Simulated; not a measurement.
# Heat capacity of KCl from its phonons

KCl (space group P6₃/mmc, No. 194); a = 4.189 Å and c = 7.391 Å. The phonons behind the curve were computed with LDA by density-functional perturbation theory on 3 × 3 × 2 wavevectors (a plane-wave cutoff of 420 eV and 6 × 6 × 4 k-points), at the computed lattice constants.

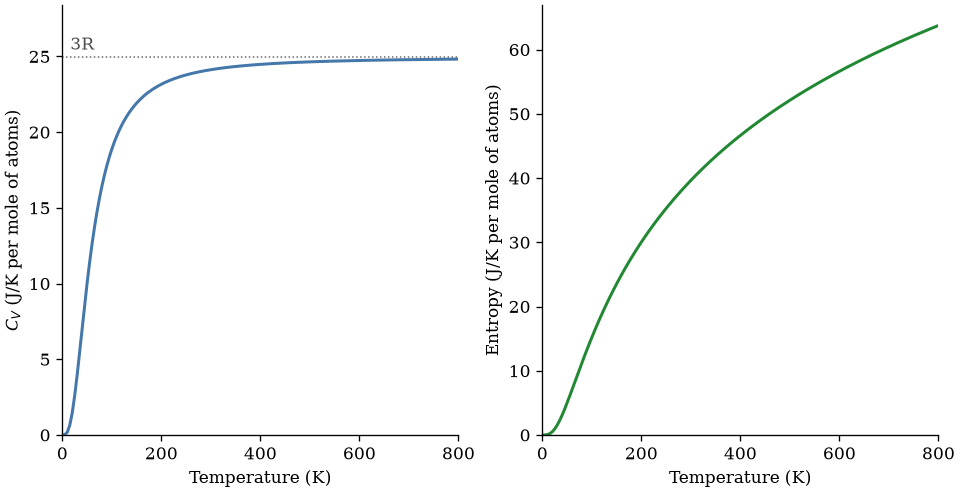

At 300 K the heat capacity is 24.1 J/K per mole of atoms, 97 % of the classical 3R = 24.9. It passes half of the classical value at 59 K. The highest phonon frequency is 230 cm⁻¹, which corresponds to 330 K: far below that temperature the stiffest modes are hardly excited. The vibrational entropy at 300 K is 39.6 J/K per mole of atoms. All of this is harmonic, at constant volume.

The structure was drawn up for calculations; no measured crystal of this kind stands behind it.

Measured cost: 99 s on 4 threads of Arm Neoverse V1, shared host (DFPT phonons, LDA, KCl, 4 atoms, k-mesh 6×6×4, cutoff 420 eV, q-mesh 3×3×2).
